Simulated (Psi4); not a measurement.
SnH$_{4}$O$_{2}$: property calculation

- system: SnH$_{4}$O$_{2}$, SMILES [OH][SnH2][OH]
- method: PBE0/def2-TZVPP, RKS, dispersion D4, core potentials def2 (Psi4 1.11)

The geometry was optimised with PBE0/def2-TZVP.

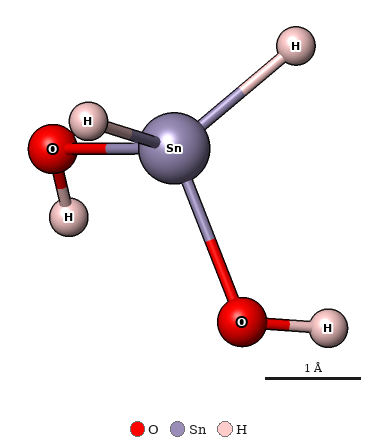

Figure 1. The structure as given in the input (ball-and-stick view, seen at a tilt). Sticks mark near contacts.

## Key numbers

- outcome: converged
- total energy: −367.086753 hartree
- dispersion energy: −0.003242 hartree
- basis functions: 168
- HOMO: −8.35 eV
- LUMO: −0.42 eV
- dipole moment: 2.08 D
- hardware: 2 threads of AMD EPYC (Zen 3), 192 GiB of memory available, shared host
- wall time: 18 s (CPU time 54 s)
- peak memory: 1.7 GiB

## Input (job.py)
```python
import psi4

psi4.set_memory(3300000000)
psi4.set_num_threads(2)
psi4.set_output_file('run.log', False)

m = psi4.geometry("""
0 1
O
Sn 1 1.96436
O 2 1.958357 1 105.24003
H 1 0.959303 2 113.31197 3 108.04513
H 2 1.696015 3 106.41415 1 -115.13228
H 2 1.708861 5 117.30987 3 123.40086
H 3 0.960441 2 111.95296 5 -136.38231
symmetry c1
""")

psi4.set_options({
    'basis': 'def2-TZVPP',
    'reference': 'rks',
    'scf_type': 'df',
    'dft_radial_points': 99,
    'dft_spherical_points': 590,
})

E, wfn = psi4.energy('pbe0-d4', molecule=m, return_wfn=True)
psi4.oeprop(wfn, 'DIPOLE', 'MULLIKEN_CHARGES', 'LOWDIN_CHARGES', 'WIBERG_LOWDIN_INDICES')
print(f'pbe0-d4 energy: {E:.10f} Eh')
for k, v in sorted(psi4.core.scalar_variables().items()):
    print(f'{k:45s} {v:18.10f}')
```

Launched with:
```bash
python job.py
```

## What the program printed
```
h
    h
    h

    -----------------------------------------------------------------------

    Memory:     3.1 GiB
    Threads:    2
                ecpint, einsums, f̶o̶r̶t̶e̶, gauxc, gcp, g̶d̶m̶a̶, geometric, g̶p̶u̶_̶d̶f̶c̶c̶,
                i̶n̶t̶e̶g̶r̶a̶t̶o̶r̶x̶x̶, i̶p̶i̶, libefp, m̶d̶i̶, m̶p̶2̶d̶, m̶r̶c̶c̶, ooo,
                o̶p̶e̶n̶f̶e̶r̶m̶i̶o̶n̶p̶s̶i̶4̶, pcmsolver, p̶s̶i̶4̶f̶o̶c̶k̶c̶i̶, p̶s̶i̶x̶a̶s̶,
                p̶y̶e̶i̶n̶s̶u̶m̶s̶, r̶e̶s̶p̶, s̶i̶m̶i̶n̶t̶, s̶n̶s̶m̶p̶2̶,
                v̶2̶r̶d̶m̶_̶c̶a̶s̶s̶c̶f̶

   => Loading Basis Set <=

    Name: DEF2-TZVPP
    Role: ORBITAL
    Keyword: BASIS

    !!!  WARNING: ECP capability is in beta. Please check occupations closely.  !!!

   => PBE0-D4(BJ,EEQ)ATM: Empirical Dispersion <=

        a1 =       0.400856
        a2 =       5.029288
       alp =      16.000000
        s6 =       1.000000
        s8 =       1.200655
        s9 =       1.000000
        ga =       3.000000
        gc =       2.000000
        wf =       6.000000

         ---------------------------------------------------------
                                   SCF
                              RKS Reference
                        2 Threads,   3147 MiB Core
         ---------------------------------------------------------

  ==> Geometry <==

    Molecular point group: c1
    Full point group: C1

    Geometry (in Angstrom), charge = 0, multiplicity = 1:

       Center              X                  Y                   Z               Mass
    ------------   -----------------  -----------------  -----------------  -----------------
         O            0.007243885432     0.198907980538    -1.806316637870    15.994914619570
         SN           0.007243885432     0.198907980538     0.158043362130   119.902201630000
         O            0.007243885432    -1.690579633762     0.672823601510    15.994914619570
         H           -0.830411822193     0.471808455617    -2.185948686035     1.007825032230
         H            1.480118000023     0.842938333731     0.698722219640     1.007825032230
         H           -1.425835177693     0.950080995574     0.707797323129     1.007825032230
         H           -0.315616525905    -2.255246810880    -0.033829813084     1.007825032230

  Running in c1 symmetry.

  Rotational constants: A =      0.35351  B =      0.19012  C =      0.13340 [cm^-1]
  Rotational constants: A =  10597.97519  B =   5699.58761  C =   3999.08393 [MHz]
  Nuclear repulsion =  146.852811927525153

  Charge       = 0
  Multiplicity = 1
  Electrons    = 42
  Nalpha       = 21
  Nbeta        = 21

  ==> Algorithm <==

  SCF Algorithm Type is DF.
  DIIS enabled.
  MOM disabled.
  Fractional occupation disabled.
  Guess Type is SAD.
  Energy threshold   = 1.00e-06
  Density threshold  = 1.00e-06
  Integral threshold = 1.00e-12

  ==> Primary Basis <==

  Basis Set: DEF2-TZVPP
    Blend: DEF2-TZVPP
    Number of shells: 62
    Number of basis functions: 168
    Number of Cartesian functions: 191
    Spherical Harmonics?: true
    Max angular momentum: 3

  Core potential: DEF2-TZVPP
    Number of shells: 4
    Number of ECP primitives: 18
    Number of ECP core electrons: 28
    Max angular momentum: 3

  ==> DFT Potential <==

   => LibXC <=

    Version 7.1.2

   => Composite Functional: PBE0-D4BJEEQATM <=

    PBE0-d4bjeeqatm Hyb-GGA Exchange-Correlation Functional

    Deriv               =              1
    GGA                 =           TRUE
    Meta                =          FALSE

    Exchange Hybrid     =           TRUE
    MP2 Hybrid          =          FALSE

   => Exchange Functionals <=

    0.7500   Perdew, Burke & Ernzerhof

   => Exact (HF) Exchange <=

    0.2500               HF

   => Correlation Functionals <=

    1.0000   Perdew, Burke & Ernzerhof

   => LibXC Density Thresholds  <==

    XC_HYB_GGA_XC_PBEH:  1.00E-15

   => Molecular Quadrature <=

    Radial Scheme          =       TREUTLER
    Pruning Scheme         =           NONE
    Nuclear Scheme         =       TREUTLER

    Blocking Scheme        =         OCTREE
    BS radius alpha        =              1
    Pruning alpha          =              1
    Radial Points          =             99
    Spherical Points       =            590
    Total Points           =         392180
    Total Blocks           =           2798
    Max Points             =            256
    Max Functions          =            166
    Weights Tolerance      =       1.00E-15

   => Loading Basis Set <=

    Name: (DEF2-TZVPP AUX)
    Role: JKFIT
    Keyword: DF_BASIS_SCF

  ==> Integral Setup <==

  DFHelper Memory: AOs need 0.100 GiB; user supplied 1.001 GiB.
  SCF_SUBTYPE=INCORE selected. In-core MEM_DF algorithm will be used.
  Using in-core AOs.

  ==> MemDFJK: Density-Fitted J/K Matrices <==

    J tasked:                   Yes
    K tasked:                   Yes
    wK tasked:                   No
    Memory [MiB]:              1024
    Algorithm:                 Core
    Schwarz Cutoff:           1E-12
    Mask sparsity (%):       2.3313
    Fitting Condition:        1E-10

   => Auxiliary Basis Set <=

  Basis Set: (DEF2-TZVPP AUX)
    Blend: DEF2-UNIVERSAL-JKFIT
    Number of shells: 120
    Number of basis functions: 444
    Number of Cartesian functions: 575
    Spherical Harmonics?: true
    Max angular momentum: 5

  Cached 100.0% of DFT collocation blocks in 1.304 [GiB].

  Minimum eigenvalue in the overlap matrix is 2.2571572869E-03.
  Reciprocal condition number of the overlap matrix is 4.0982742386E-04.
    Using symmetric orthogonalization.

  ==> Pre-Iterations <==

  SCF Guess: Superposition of Atomic Densities via on-the-fly atomic UHF (no occupation information).

 WARNING: Atomic UHF is not converging! Try casting from a smaller basis or call Rob at CCMST.
   -------------------------
    Irrep   Nso     Nmo
   -------------------------
     A        168     168
   -------------------------
    Total     168     168
   -------------------------

  ==> Iterations <==

                           Total Energy        Delta E     RMS |[F,P]|

   @DF-RKS iter SAD:  -365.34288166794425   -3.65343e+02   0.00000e+00
   @DF-RKS iter   1:  -366.61851918286976   -1.27564e+00   6.68121e-03 ADIIS/DIIS
   @DF-RKS iter   2:  -365.66234516722159    9.56174e-01   1.11051e-02 ADIIS/DIIS
   @DF-RKS iter   3:  -367.06655737940531   -1.40421e+00   1.40296e-03 ADIIS/DIIS
   @DF-RKS iter   4:  -367.08550841866651   -1.89510e-02   3.86147e-04 ADIIS/DIIS
   @DF-RKS iter   5:  -367.08670136228898   -1.19294e-03   6.59125e-05 DIIS
   @DF-RKS iter   6:  -367.08674678432726   -4.54220e-05   2.51166e-05 DIIS
   @DF-RKS iter   7:  -367.08675127454796   -4.49022e-06   1.35117e-05 DIIS
   @DF-RKS iter   8:  -367.08675308825741   -1.81371e-06   1.69731e-06 DIIS
   @DF-RKS iter   9:  -367.08675312161927   -3.33619e-08   2.16921e-07 DIIS
  Energy and wave function converged.

  ==> Post-Iterations <==

   Electrons on quadrature grid:
      Ntotal   =   41.9999987796 ; deviation = -1.220e-06

    Orbital Energies [Eh]
    ---------------------

    Doubly Occupied:

       1A    -19.197105     2A    -19.190228     3A     -5.161045
       4A     -3.495026     5A     -3.493695     6A     -3.492872
       7A     -1.085327     8A     -1.073741     9A     -1.060877
      10A     -1.057579    11A     -1.057057    12A     -0.988651
      13A     -0.965062    14A     -0.555507    15A     -0.484815
      16A     -0.442406    17A     -0.375232    18A     -0.357085
      19A     -0.344107    20A     -0.318245    21A     -0.306776

    Virtual:

      22A     -0.015276    23A     -0.007650    24A      0.016778
      25A      0.065825    26A      0.084074    27A      0.094888
      28A      0.101438    29A      0.131713    30A      0.158069
      31A      0.201698    32A      0.228712    33A      0.253004
      34A      0.293944    35A      0.313470    36A      0.319458
      37A      0.365031    38A      0.391060    39A      0.426786
      40A      0.453396    41A      0.497166    42A      0.519300
      43A      0.526162    44A      0.533615    45A      0.567944
      46A      0.594058    47A      0.622267    48A      0.636172
      49A      0.637669    50A      0.674452    51A      0.696545
      52A      0.731909    53A      0.752783    54A      0.784388
      55A      0.818442    56A      0.823968    57A      0.882195
      58A      0.904283    59A      0.958192    60A      0.985564
      61A      0.990789    62A      1.023160    63A      1.032255
      64A      1.041773    65A      1.075448    66A      1.087692
      67A      1.111445    68A      1.128368    69A      1.132257
      70A      1.164502    71A      1.243505    72A      1.273588
      73A      1.280946    74A      1.483514    75A      1.549880
      76A      1.745915    77A      1.758788    78A      1.795517
      79A      1.842347    80A      1.859677    81A      1.883747
      82A      1.909007    83A      1.929295    84A      2.048816
      85A      2.126251    86A      2.259309    87A      2.309953
      88A      2.325474    89A      2.384110    90A      2.390839
      91A      2.413272    92A      2.442054    93A      2.487649
      94A      2.505883    95A      2.621674    96A      2.656504
      97A      2.682444    98A      2.725332    99A      2.841144
     100A      2.897175   101A      3.077432   102A      3.120187
     103A      3.203862   104A      3.220809   105A      3.241103
     106A      3.257986   107A      3.274805   108A      3.291943
     109A      3.301545   110A      3.312039   111A      3.360347
     112A      3.374465   113A      3.377262   114A      3.462943
     115A      3.489100   116A      3.567104   117A      3.617595
     118A      3.634966   119A      3.683570   120A      3.754613
     121A      3.789849   122A      3.795970   123A      3.897391
     124A      3.913332   125A      3.951376   126A      3.960455
     127A      4.007594   128A      4.047767   129A      4.050508
     130A      4.114964   131A      4.130062   132A      4.242542
     133A      4.259114   134A      4.514325   135A      4.623037
     136A      4.883063   137A      4.896776   138A      5.201137
     139A      5.202827   140A      5.218198   141A      5.237216
     142A      5.440241   143A      5.466744   144A      5.477260
     145A      5.488310   146A      6.417941   147A      6.422756
     148A      6.480722   149A      6.488564   150A      6.499093
     151A      6.526695   152A      6.618451   153A      6.629738
     154A      6.666286   155A      6.677437   156A      6.796062
     157A      6.799514   158A      7.158107   159A      7.178503
     160A      7.378747   161A      7.382864   162A     36.701759
     163A     37.036842   164A     37.110156   165A     37.194958
     166A     43.643336   167A     43.691938   168A    113.732322

    Final Occupation by Irrep:
              A
    DOCC [    21 ]
    NA   [    21 ]
    NB   [    21 ]

  @DF-RKS Final Energy:  -367.08675312161927

   => Energetics <=

    Nuclear Repulsion Energy =            146.8528119275251527
    One-Electron Energy =                -879.2034471706818977
    Two-Electron Energy =                 393.1496681292273365
    DFT Exchange-Correlation Energy =     -27.8825444531632627
    Empirical Dispersion Energy =          -0.0032415545266509
    VV10 Nonlocal Energy =                  0.0000000000000000
    Total Energy =                       -367.0867531216192674

Computation Completed

Properties will be evaluated at   0.000000,   0.000000,   0.000000 [a0]

Properties computed using the SCF density matrix

 Multipole Moments:

 ------------------------------------------------------------------------------------
     Multipole            Electronic (a.u.)      Nuclear  (a.u.)        Total (a.u.)
 ------------------------------------------------------------------------------------

 L = 1.  Multiply by 2.5417464519 to convert [e a0] to [Debye]
 Dipole X            :          0.9198552           -1.5429196           -0.6230644
 Dipole Y            :         14.7868759          -14.2633064            0.5235695
 Dipole Z            :         12.0075254          -12.1022772           -0.0947518
 Magnitude           :                                                    0.8193365

 ------------------------------------------------------------------------------------

	total time  =         16 seconds =       0.27 minutes

Properties will be evaluated at   0.000000,   0.000000,   0.000000 [a0]
OEProp: No title given, name of density matrix used for the following properties is 'SCF density'

 Multipole Moments:

 ------------------------------------------------------------------------------------
     Multipole            Electronic (a.u.)      Nuclear  (a.u.)        Total (a.u.)
 ------------------------------------------------------------------------------------

 L = 1.  Multiply by 2.5417464519 to convert [e a0] to [Debye]
 Dipole X            :          0.9198552           -1.5429196           -0.6230644
 Dipole Y            :         14.7868759          -14.2633064            0.5235695
 Dipole Z            :         12.0075254          -12.1022772           -0.0947518
 Magnitude           :                                                    0.8193365

 ------------------------------------------------------------------------------------
  Mulliken Charges: (a.u.)
   Center  Symbol    Alpha    Beta     Spin     Total
       1     O     4.28215  4.28215  0.00000 -0.56430
       2    SN    10.50005 10.50005  0.00000  0.99991
       3     O     4.28534  4.28534  0.00000 -0.57068
       4     H     0.40398  0.40398  0.00000  0.19204
       5     H     0.55940  0.55940  0.00000 -0.11880
       6     H     0.56713  0.56713  0.00000 -0.13427
       7     H     0.40196  0.40196  0.00000  0.19609

   Total alpha = 21.00000, Total beta = 21.00000, Total charge = -0.00000

  Lowdin Charges: (a.u.)
   Center  Symbol    Alpha    Beta     Spin     Total
       1     O     4.01708  4.01708  0.00000 -0.03416
       2    SN    10.64912 10.64912  0.00000  0.70176
       3     O     4.01843  4.01843  0.00000 -0.03687
       4     H     0.59049  0.59049  0.00000 -0.18098
       5     H     0.56586  0.56586  0.00000 -0.13171
       6     H     0.57131  0.57131  0.00000 -0.14262
       7     H     0.58771  0.58771  0.00000 -0.17542

  Total alpha = 21.00000, Total beta = 21.00000, Total charge = -0.00000

  Wiberg Bond Indices using Orthogonal Lowdin Orbitals:

  Irrep: 1 Size: 7 x 7

                 1                   2                   3                   4                   5

    1     0.00000000000000     1.26450960242981     0.03596777719837     1.53197019270469     0.02613067657506
    2     1.26450960242981     0.00000000000000     1.27205594079947     0.15150649692750     1.01326241834806
    3     0.03596777719837     1.27205594079947     0.00000000000000     0.00540385775402     0.03012229976763
    4     1.53197019270469     0.15150649692750     0.00540385775402     0.00000000000000     0.00634870656569
    5     0.02613067657506     1.01326241834806     0.03012229976763     0.00634870656569     0.00000000000000
    6     0.03528977836836     1.00434845634806     0.03143979342684     0.00763632929488     0.03115326384838
    7     0.00875661251584     0.15283503449582     1.52172300645010     0.00106218332812     0.00727250416028

                 6                   7

    1     0.03528977836836     0.00875661251584
    2     1.00434845634806     0.15283503449582
    3     0.03143979342684     1.52172300645010
    4     0.00763632929488     0.00106218332812
    5     0.03115326384838     0.00727250416028
    6     0.00000000000000     0.00633249361751
    7     0.00633249361751     0.00000000000000

  Atomic Valences:

 #  #
 Irrep: 1
      1:    2.902624639792125
      2:    4.858517949348717
      3:    2.896712675396428
      4:    1.703927766574893
      5:    1.114289869265114
      6:    1.116200114904035
      7:    1.697981834567665
```

## Standard output
```
pbe0-d4 energy: -367.0867531216 Eh
CURRENT ENERGY                                   -367.0867531216
CURRENT REFERENCE ENERGY                         -367.0867531216
DD SOLVATION ENERGY                                 0.0000000000
DFT FUNCTIONAL TOTAL ENERGY                      -367.0835115671
DFT TOTAL ENERGY                                 -367.0867531216
DFT VV10 ENERGY                                     0.0000000000
DFT XC ENERGY                                     -27.8825444532
DISPERSION CORRECTION ENERGY                       -0.0032415545
GRID ELECTRONS ALPHA                               20.9999993898
GRID ELECTRONS BETA                                20.9999993898
GRID ELECTRONS TOTAL                               41.9999987796
NUCLEAR REPULSION ENERGY                          146.8528119275
ONE-ELECTRON ENERGY                              -879.2034471707
PBE0-D4(BJ,EEQ)ATM DISPERSION CORRECTION ENERGY      -0.0032415545
PCM POLARIZATION ENERGY                             0.0000000000
PE ENERGY                                           0.0000000000
SCF ITERATION ENERGY                             -367.0867531216
SCF ITERATIONS                                      9.0000000000
SCF TOTAL ENERGY                                 -367.0867531216
TWO-ELECTRON ENERGY                               393.1496681292
XC GRID RADIAL POINTS                              99.0000000000
XC GRID SPHERICAL POINTS                          590.0000000000
XC GRID TOTAL POINTS                           392180.0000000000
```

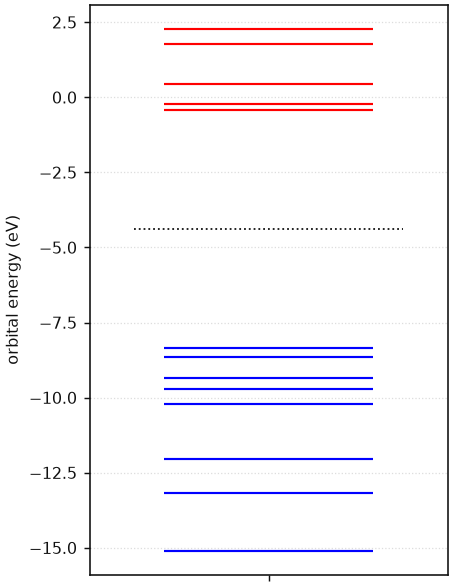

Figure 2. Orbital energies near the frontier; the dotted line parts filled from empty levels, and levels within 0.02 eV of each other stand side by side. Highest filled −8.35 eV, lowest empty −0.42 eV, 7.93 eV apart.

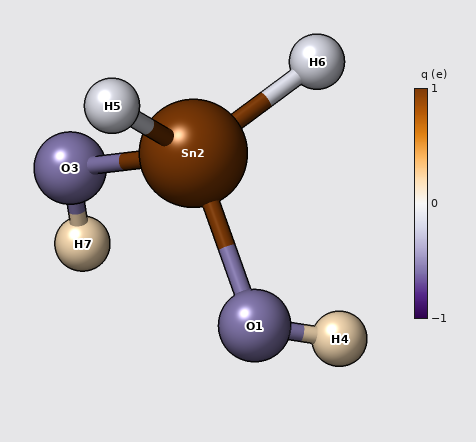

Figure 3. Mulliken charges, as the colour of each atom (ball-and-stick view, seen at a tilt; atoms are numbered from 1 in the order of the input). By element: O −0.57 to −0.56, Sn +1.00 and H −0.13 to +0.20 e.
